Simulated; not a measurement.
```xyz
9
Lattice="-3.9943 3.9943 3.9943 3.9943 -3.9943 3.9943 3.9943 3.9943 -3.9943" Properties=species:S:1:pos:R:3 pbc="T T T"
La    0.0000    3.9943    0.0000
La    3.9943    0.0000    0.0000
La    0.0000    0.0000    0.0000
La    0.0000    0.0000    3.9943
Tl    1.9971    1.9971    1.9971
Tl    1.9971    1.9971   -1.9971
Tl    1.9971   -1.9971    1.9971
Tl   -1.9971    1.9971    1.9971
H     0.3329    1.9971    3.6614
```

Built by placing these elements on a known structure type; not relaxed (largest force 0.3 eV/Å); computed without spin polarisation.

Computed with an electronic-structure code, DFT PBE, scalar-relativistic, plane waves, PAW.

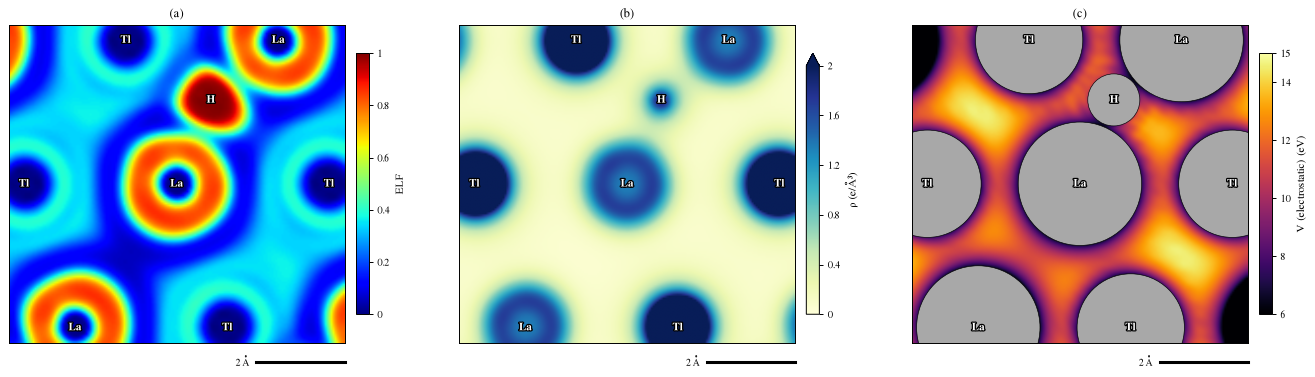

La₄Tl₄H (distorted or defective cell). (a) electron localisation function; (b) valence pseudo-density; (c) electrostatic potential energy of an electron on the (010) plane of the calculation cell. Grey discs cover the atomic cores in the potential map.

The density is the valence pseudo-density of a PAW calculation; it isn't the true density close to the nuclei.

What does the map show?

Answer.
- The section cuts through La, Tl and H sites.
- La–H (2.05 Å): ρ at the midpoint is about 0.81 e/Å³; the ELF climbs to about 1 towards the hydrogen.
- Tl–H (2.35 Å): ρ at the midpoint is about 0.37 e/Å³; the ELF climbs to about 1 towards the hydrogen.
- Between the atoms the lowest density in this plane is 0.06 e/Å³.
- The features right at La lie inside the PAW spheres, where the map follows smoothed inner orbitals and isn't to be read closely.
- Outside the cores the potential energy rises away from the atoms and is highest about 2.0 Å from the nearest atoms; its zero is arbitrary.

Does the calculation make it a metal, or give it a gap?

Answer. It is gapless in this calculation (a metal or semimetal).

The PBE single point behind this (9 atoms in its input) needed 34 s of wall time on 4 threads of Intel Xeon at 2.7 GHz, with a peak memory of 0.98 GiB. Launch command: `dft run input.yaml --threads 4 --pin off --max-ram 10240MiB --backend cpu --events-out ev --progress --plain --runs-dir out`. The host was shared, so the time is rough. The program was a development build.
